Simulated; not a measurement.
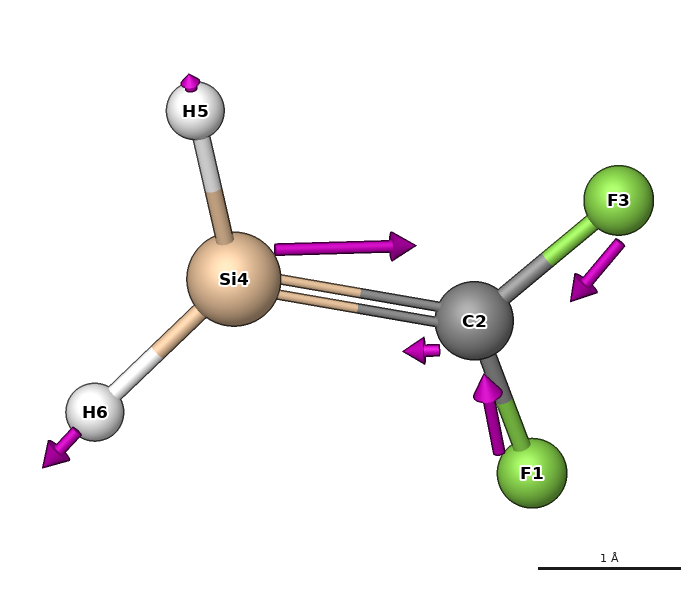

Arrows show the forces on the atoms, 0.3 Å of arrow for 1 eV/Å; forces under a tenth of the largest aren't drawn. Level of theory: BHLYP-D4/def2-TZVPP.

> On which atom is the force largest, and how large is it?

On Si4: 3.42 eV/Å.

> Along which bond is the force strongest?

C2–Si4, now 1.800 Å: the forces pull its atoms together, so a first step downhill shortens it.

List the force components in the frame of the picture (x right, y up, z towards the viewer), in eV/Å.

```
atom     Fx     Fy     Fz
  F1  −0.37   1.87   1.24
  C2  −0.89  −0.03  −0.10
  F3  −1.19  −1.42  −0.44
 Si4   3.35   0.10  −0.67
  H5  −0.07   0.37   0.25
  H6  −0.83  −0.89  −0.29
```

Cost: the BHLYP-D4/def2-TZVPP run behind this (6 atoms in its input) took 1.3 s on 4 threads (processor not recorded). The program was a development build.
